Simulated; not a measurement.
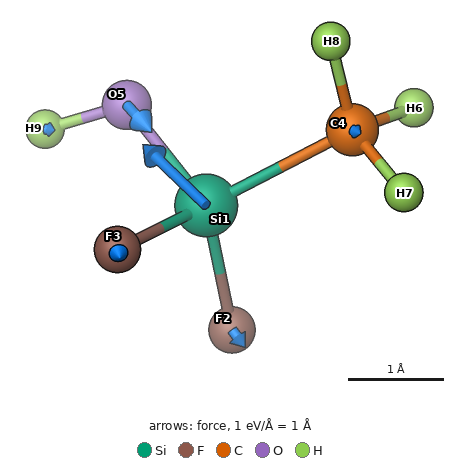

Starting geometry of CH$_{4}$F$_{2}$OSi with the computed forces as blue arrows. Style: ball-and-stick. Shown from a free direction.

It is one of the separated products of a reaction.

Computed with RKS PBE0-D4/def2-TZVP.

Input
```yaml
crystal:
  periodic: [false, false, false]
  atoms:
    - {symbol: Si, position_ang: [-1.631083, 0.750562, 0.019269]}
    - {symbol: F, position_ang: [-3.171208, 1.122415, 0.021508]}
    - {symbol: F, position_ang: [-1.081071, 1.271335, -1.372308]}
    - {symbol: C, position_ang: [-0.736638, 1.456607, 1.444304]}
    - {symbol: O, position_ang: [-1.496375, -0.886267, 0.056569]}
    - {symbol: H, position_ang: [-1.196377, 1.134249, 2.380687]}
    - {symbol: H, position_ang: [-0.756383, 2.547388, 1.405748]}
    - {symbol: H, position_ang: [0.303208, 1.124028, 1.441091]}
    - {symbol: H, position_ang: [-1.874895, -1.404323, -0.657718]}
basis:
  gaussian: {orbitals: def2-TZVP}
hamiltonian: {xc: pbe0, dispersion: d4}
relax: {f_tol: 0.005, max_steps: 200}
```

Command:
```bash
dft run in.yaml --threads 4 --pin off --events-out ev --progress --plain --max-ram 46080MiB --backend cuda --devices 0, --max-vram 37GiB
```

Q: Is this structure relaxed? If not, where do the atoms go?

A: It isn't relaxed: the largest force vector, on Si1, is 1.18 eV/Å. The final displacements have little in common with the starting forces (cosine between the two patterns 0.20). Over 6 geometry steps the energy falls by 1.70 kJ/mol. Largest force component: 1.2 eV/Å at the start, 0.0023 eV/Å at the end. The largest move after the best rigid fit is that of H8, 0.060 Å. By element the largest moves are H 0.060 Å, F 0.039 Å, Si 0.028 Å, O 0.006 Å, C 0.006 Å. Among the contacts that change: Si1–O5 1.643 → 1.621 Å, Si1–C4 1.825 → 1.831 Å, Si1–F2 1.584 → 1.590 Å. The run took about 16 s of wall time on a shared GPU.

Hardware used: one NVIDIA H100 GPU, with 4 threads of AMD EPYC 7R13. The host and GPU were shared with other jobs. The program was a development build.
